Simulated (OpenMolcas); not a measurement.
## Single-point calculation, with input and output: CHF₃

System: CHF₃, SMILES FC(F)F.
Method: HF/ANO-RCC-MB, RHF, DKH2 (OpenMolcas 26.06).

The geometry comes from this level: PBE0-D4/def2-TZVP.

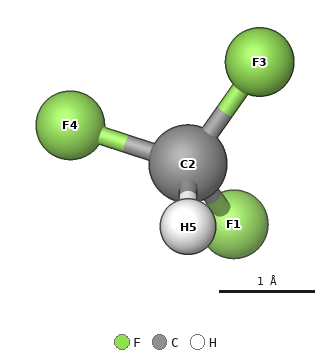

Fig. 1: The structure (ball-and-stick view, seen at a tilt; atoms are numbered from 1 in the order of the input).

**Input file**
```
&GATEWAY
Coord
5
angstrom
F       -0.668650      -0.329700       1.079190
C        0.019500       0.056360       0.006820
F        1.047350      -0.773770      -0.157470
F       -0.772570      -0.035090      -1.059420
H        0.374370       1.082210       0.130870
Basis
ANO-RCC-MB
Group
NoSym
&SEWARD
&SCF
PrOrbitals
0
```

Command:
```bash
export MOLCAS_MEM=1860
pymolcas step1.inp > step1.log
```

**Log**
```
--- Start Module: gateway ---

                                              &GATEWAY

                       available to each process: 1.9 GB of memory, 1 thread

++    Symmetry information:
      ---------------------

                    Character Table for C1

                             E
                    a        1  x, y, xy, Rz, z, xz, Ry, yz, Rx, I
--

++    Basis set information:
      ----------------------

      Basis set label: F.ANO-RCC...2S1P.

      Electronic valence basis set:
      ------------------
      Associated Effective Charge   9.000000 au
      Associated Actual Charge      9.000000 au
      Nuclear Model: Point charge

      Shell  nPrim  nBasis  Cartesian Spherical Contaminant
         s      14       2        X
         p       9       1        X

      Basis set label: C.ANO-RCC...2S1P.

      Electronic valence basis set:
      ------------------
      Associated Effective Charge   6.000000 au
      Associated Actual Charge      6.000000 au
      Nuclear Model: Point charge

      Shell  nPrim  nBasis  Cartesian Spherical Contaminant
         s      14       2        X
         p       9       1        X

      Basis set label: F.ANO-RCC...2S1P.

      Electronic valence basis set:
      ------------------
      Associated Effective Charge   9.000000 au
      Associated Actual Charge      9.000000 au
      Nuclear Model: Point charge

      Shell  nPrim  nBasis  Cartesian Spherical Contaminant
         s      14       2        X
         p       9       1        X

      Basis set label: H.ANO-RCC...1S.

      Electronic valence basis set:
      ------------------
      Associated Effective Charge   1.000000 au
      Associated Actual Charge      1.000000 au
      Nuclear Model: Point charge

      Shell  nPrim  nBasis  Cartesian Spherical Contaminant
         s       8       1        X
--

++    Molecular structure info:
      -------------------------

                    ************************************************
                    **** Cartesian Coordinates / bohr, angstrom ****
                    ************************************************

     Center  Label                x              y              z                     x              y              z
        1      F1              -1.263565      -0.623043       2.039374             -0.668650      -0.329700       1.079190
        2      C2               0.036850       0.106505       0.012888              0.019500       0.056360       0.006820
        3      F3               1.979205      -1.462213      -0.297575              1.047350      -0.773770      -0.157470
        4      F4              -1.459946      -0.066310      -2.002014             -0.772570      -0.035090      -1.059420
        5      H5               0.707457       2.045081       0.247308              0.374370       1.082210       0.130870

                    ***************************************
                    *    InterNuclear Distances / bohr    *
                    ***************************************

               1 F1            2 C2            3 F3            4 F4            5 H5
    1 F1       0.000000
    2 C2       2.515942        0.000000
    3 F3       4.084250        2.515951        0.000000
    4 F4       4.084278        2.515967        4.084288        0.000000
    5 H5       3.770319        2.064641        3.770325        3.770286        0.000000

                    *******************************************
                    *    InterNuclear Distances / angstrom    *
                    *******************************************

               1 F1            2 C2            3 F3            4 F4            5 H5
    1 F1       0.000000
    2 C2       1.331379        0.000000
    3 F3       2.161292        1.331384        0.000000
    4 F4       2.161307        1.331392        2.161312        0.000000
    5 H5       1.995167        1.092561        1.995170        1.995149        0.000000

                    **************************************
                    *    Valence Bond Angles / degree    *
                    **************************************
                          Atom centers                 Phi
                      1 F1       2 C2       3 F3       108.52
                      1 F1       2 C2       4 F4       108.52
                      1 F1       2 C2       5 H5       110.41
                      3 F3       2 C2       4 F4       108.52
                      3 F3       2 C2       5 H5       110.41
                      4 F4       2 C2       5 H5       110.41
--

            Nuclear Potential Energy            133.95293428 au

--- Stop Module: gateway /rc=_RC_ALL_IS_WELL_ ---

--- Start Module: seward ---

                                              &SEWARD

                       available to each process: 1.9 GB of memory, 1 thread

               SEWARD will generate:
                  Multipole Moment integrals up to order  2
                  Kinetic Energy integrals
                  Nuclear Attraction integrals (point charge)
                  One-Electron Hamiltonian integrals
                  Velocity integrals
                  Relativistic Douglas-Kroll-Hess integrals:
                    - Parametrization         : EXP
                    - DKH order of Hamiltonian: 2
                    - DKH order of Properties : 0
                         - multipole moment operators
                         - electric potential operators
                         - contact operators
                  Orbital angular momentum around ( -0.1855  -0.5362  -0.0649 )
                  Velocity quadrupole around ( -0.1855  -0.5362  -0.0649 )
                  Atomic mean-field integrals
                  Two-Electron Repulsion integrals

                   Integrals are discarded if absolute value <: 1.00E-14
                   Integral cutoff threshold is set to       <: 1.00E-16

            Nuclear Potential Energy            133.95293428 au

      Basis set specifications :
      Symmetry species         a
      Basis functions           21

--- Stop Module: seward /rc=_RC_ALL_IS_WELL_ ---
--- Module seward spent 1 second ---

--- Start Module: scf ---

                                                &SCF

                       available to each process: 1.9 GB of memory, 1 thread

++    Input section:
      --------------

      Header of the integral files:

      Cartesian coordinates in angstrom:
      -----------------------------------------------------
      No.  Label        X            Y            Z
      -----------------------------------------------------
       1   F1        -0.66865000  -0.32970000   1.07919000
       2   C2         0.01950000   0.05636000   0.00682000
       3   F3         1.04735000  -0.77377000  -0.15747000
       4   F4        -0.77257000  -0.03509000  -1.05942000
       5   H5         0.37437000   1.08221000   0.13087000
      -----------------------------------------------------
      Nuclear repulsion energy =  133.95293428
--

++    Orbital specifications:
      -----------------------

      Symmetry species               1
                                     a
      Frozen orbitals                0
      Occupied orbitals             17
      Secondary orbitals             4
      Deleted orbitals               0
      Total number of orbitals      21
      Number of basis functions     21
--

      Molecular charge                           0.000

++    Optimization specifications:
      ----------------------------

      SCF Algorithm: Conventional
      Minimized density differences are used
      Number of density matrices in core                 5
      Maximum number of NDDO SCF iterations            400
      Maximum number of HF SCF iterations              400
      Threshold for SCF energy change             1.00E-09
      Threshold for density matrix                1.00E-04
      Threshold for Fock matrix                   1.50E-04
      Threshold for linear dependence             1.00E-09
      Threshold at which DIIS is turned on        1.50E-01
      Maximum depth in the DIIS procedure                5
      Maximum depth in the BFGS Hessian update          30
      Threshold at which QNR/C2DIIS is turned on  7.50E-02
      Threshold for Norm(delta) (QNR/C2DIIS)      1.00E-03
      All orbitals punched on: SCFORB
--

      Input vectors read from INPORB
      Orbital file label: *Guess orbitals

++ Convergence information
                                   SCF        iterations: Energy and convergence statistics

Iter     Tot. SCF        One-elec.       Two-elec.     Energy      Max Dij or  Max Fij      DNorm      TNorm      AccCon     Time
         Energy          Energy          Energy        Change      Delta Norm                                                in Sec.
   1  -336.631681978  -733.387738457   262.803122195   0.00E+00    2.85E-01*   1.54E-01*    8.29E+00   7.28E+01   None         0.
   2  -336.837670469  -734.140187966   263.349583212  -2.06E-01*   5.35E-02*   3.06E-02*    1.68E+00   7.30E+01   EDIIS        0.
   3  -336.848355575  -734.222802301   263.421512442  -1.07E-02*   1.85E-02*   1.22E-02*    3.50E-01   7.30E+01   c2DIIS       0.
   4  -336.849569559  -734.240907737   263.438403894  -1.21E-03*   6.44E-03*   3.33E-03*    3.23E-02   7.30E+01   QNRc2DIIS    0.
   5  -336.849691122  -734.238570906   263.435945500  -1.22E-04*   3.93E-03*   1.31E-03*    4.39E-03   7.30E+01   QNRc2DIIS    0.
   6  -336.849710954  -734.237301043   263.434655805  -1.98E-05*   1.02E-04    5.96E-05     6.41E-04   7.30E+01   QNRc2DIIS    0.
   7  -336.849710983  -734.236994546   263.434349279  -2.95E-08*   4.38E-05    1.27E-05     1.21E-04   7.30E+01   QNRc2DIIS    0.
   8  -336.849710986  -734.236890363   263.434245092  -3.06E-09*   9.30E-06    2.51E-06     3.01E-05   7.30E+01   QNRc2DIIS    0.
   9  -336.849710986  -734.236904174   263.434258904  -1.17E-10    1.72E-07    1.45E-07     3.74E-04   7.30E+01   QNRc2DIIS    0.

       Convergence after   9 Iterations
--

 *****************************************************************************************************************************
 *                                             SCF/KS-DFT Program, Final results                                             *
 *                                                       Final Results                                                       *
 *****************************************************************************************************************************

::    Total SCF energy                               -336.8497109863
      One-electron energy                            -734.2369041739
      Two-electron energy                             263.4342589036
      Nuclear repulsion energy                        133.9529342839
      Kinetic energy (interpolated)                   340.0651607815
      Virial theorem                                    0.9905446068
      Total spin, S(S+1)                                0.0000000000
      Total spin, S                                     0.0000000000
      Max non-diagonal density matrix element           0.0000002819
      Max non-diagonal Fock matrix element              0.0000000142

      No orbitals printed

++    Molecular charges:
      ------------------

      Mulliken charges per centre
      ---------------------------

                F1      C2      F3      F4      H5
      Total    9.2962  5.3642  9.2962  9.2962  0.7471

      N-E     -0.2962  0.6358 -0.2962 -0.2962  0.2529

      Total electronic charge=   34.000000

      Total            charge=   -0.000000
--

++    Static properties:
      ------------------

      LoProp Charges per center

                   F1       C2       F3       F4       H5
      Nuclear      9.0000   6.0000   9.0000   9.0000   1.0000
      Electronic  -9.2251  -5.4618  -9.2251  -9.2251  -0.8630

      Total       -0.2251   0.5382  -0.2251  -0.2251   0.1370
--

++    Natural Bond Order analysis
      ---------------------------
      Based on LoProp computed density
      -------------------------------------------------------------------------------------
      Atom A       Atom B       Bond Order
      -------------------------------------------------------------------------------------
      NBO located      0.999 non-bonded electrons on atom F1
      NBO located      1.000 non-bonded electrons on atom F1
      NBO located      1.000 non-bonded electrons on atom C2
      NBO located      0.966 non-bonded electrons on atom C2
      NBO located      0.999 non-bonded electrons on atom F3
      NBO located      0.979 non-bonded electrons on atom F3
      NBO located      0.999 non-bonded electrons on atom F4
      NBO located      0.968 non-bonded electrons on atom F4
      The remaining    9.803 electrons are to be considered as diffuse
--

++    Molecular properties:
      ---------------------

      Charge (e):
                      =   -0.0000
      Dipole Moment (debye):
      Origin of the operator (angstrom)=   -0.0982   -0.2838   -0.0343
                   X=  6.6856E-01               Y=  1.9326E+00               Z=  2.3375E-01           Total=  2.0583E+00
      Quadrupole Moment (debye*angstrom):
      Origin of the operator (angstrom)=   -0.0982   -0.2838   -0.0343
                  XX= -2.4235E+01              XY=  1.4719E+00              XZ=  1.7798E-01              YY= -2.0490E+01
                  YZ=  5.1459E-01              ZZ= -2.4682E+01
      In traceless form (debye*angstrom)
                  XX= -1.6493E+00              XY=  2.2078E+00              XZ=  2.6697E-01              YY=  3.9691E+00
                  YZ=  7.7188E-01              ZZ= -2.3198E+00
--

--- Stop Module: scf /rc=_RC_ALL_IS_WELL_ ---

.##################.
.# Happy landing! #.
.##################.

    Timing: Wall=1.83 User=1.36 System=0.43
```

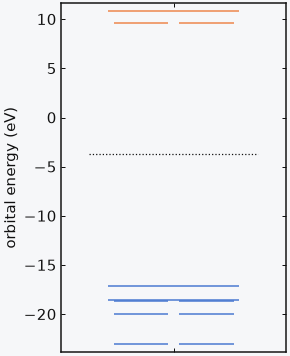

Fig. 2: Orbital energies near the frontier; the dotted line parts filled from empty levels, and levels within 0.02 eV of each other stand side by side. Highest filled −17.11 eV, lowest empty 9.59 eV, 26.70 eV apart.

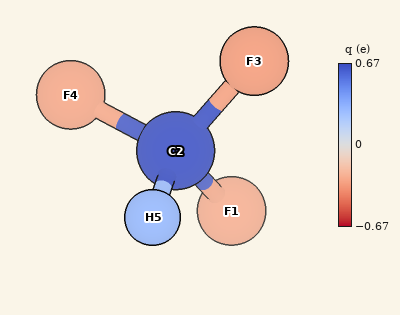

Fig. 3: Mulliken charges, as the colour of each atom (ball-and-stick view, seen at a tilt; atoms are numbered from 1 in the order of the input). By element: F −0.30, C +0.64 and H +0.25 e.

**Key numbers**

- outcome: converged
- total energy: −336.849711 hartree
- basis functions: 21
- HOMO: −17.11 eV
- LUMO: 9.59 eV
- dipole moment: 2.06 debye
- hardware: 1 thread of Arm Neoverse V2, 24 GiB of memory available, shared host
- wall time: 2 s
- peak memory: 0.38 GiB
